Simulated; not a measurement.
**Ligand exchange: C2H7ClGe + BH2(CH3) → C2H8Ge + BH(CH3)Cl**

Species: C2H7ClGe `C[CH2][GeH2][Cl]`, singlet; BH2(CH3), singlet; C2H8Ge (ethylgermane) `C[CH2][GeH3]`, singlet; BH(CH3)Cl, singlet. The partners trade Cl for H: Ge–Cl and B–H bonds give way to Ge–H and B–Cl.

Shapes, held fixed at every level: PBE0-D4/def2-TZVP. Flexible molecules stand in one conformer, not always the lowest. Programs: an electronic-structure code. The zero-point and thermal change to 298 K, harmonic and unscaled (PBE0-D4/def2-TZVP), is -1.3 kJ/mol.

```tsv
level	kind	ΔH(298 K) (kJ/mol)	less CCSD(T)/def2-TZVPP
SPW92/def2-TZVPP	LDA	-42.9	-16.2
PBE-D4/def2-TZVPP	GGA	-31.7	-5.0
B3LYP-D4/def2-TZVPP	global hybrid	-23.2	+3.5
BHLYP-D4/def2-TZVPP	global hybrid	-17.8	+8.9
r2SCAN0-D4/def2-TZVPP	global hybrid	-25.9	+0.8
wB97M-V/def2-TZVPP	range-separated hybrid	-24.2	+2.5
CCSD(T)/def2-SVP	coupled cluster or CI	-43.2	-16.5
CCSD(T)/def2-TZVPP	coupled cluster or CI	-26.7	0.0
```

The highest level, CCSD(T)/def2-TZVPP, gives ΔH(298 K) = -26.7 kJ/mol; the levels span -43.2 to -17.8. The column of differences is taken from that level and isn't an error. No measured value is set beside it here. Relativity is left out for Ge. Outer-core shells of Ge are correlated, in sets that cover them unevenly.

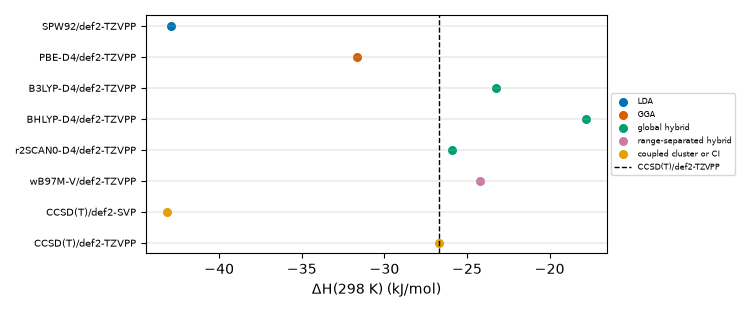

The values of the table, level by level.

Run times: 36 timed runs behind this (inputs of 7 to 11 atoms) took 0.71 s to 2.5 min of wall time each (median 3 s), on 2 to 4 threads of Arm Neoverse V2 (where recorded). Among them: PBE-D4/def2-TZVPP single point (4 runs), 1.5 to 2.2 s each; PBE0-D4/def2-TZVP vibrational analysis (4 runs), 38 s to 2.3 min each. Each time covers all that its run computed. Some hosts were shared with other jobs. The program was a development build.
